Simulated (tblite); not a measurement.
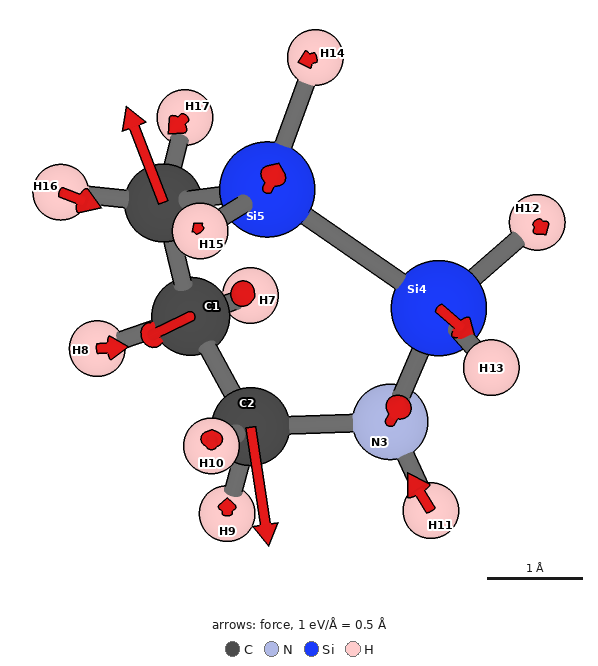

Starting geometry of C$_{3}$H$_{11}$NSi$_{2}$ with the computed forces as red arrows. A ball-and-stick model, seen at a tilt.

All numbers below come from GFN2-xTB geometry optimisation, gas phase (tblite). 

**What follows when this structure is relaxed?**

It isn't relaxed: the largest force vector, on a C atom, is 2.57 eV/Å. The final displacements have little in common with the starting forces (cosine between the two patterns 0.09). The largest move after the best rigid fit is that of an H atom, 1.38 Å. Largest moves by element: H 1.38 Å, Si 0.49 Å, C 0.42 Å, N 0.19 Å. Near-neighbour distances that change, for instance: Si–Si 2.241 → 2.300 Å, N–Si 1.776 → 1.724 Å, C–Si 1.867 → 1.910 Å, C–C 1.488 → 1.528 Å. Bond angles that change, for instance: C–N–Si 108.4° → 124.2°, Si–Si–H 107.2° → 118.9°, Si–Si–H 105.3° → 115.2°. Among other motions, torsion angles change about C–Si by about 65°, C–C by about 45°, Si–Si by about 45°. Over 158 geometry steps the energy falls by 64.8 kJ/mol.

The GFN2-xTB geometry optimisation behind this (17 atoms in its input) took 2 s of wall time on one thread of Arm Neoverse N1, with a peak memory of 0.18 GiB. The host was shared, so the time is rough.
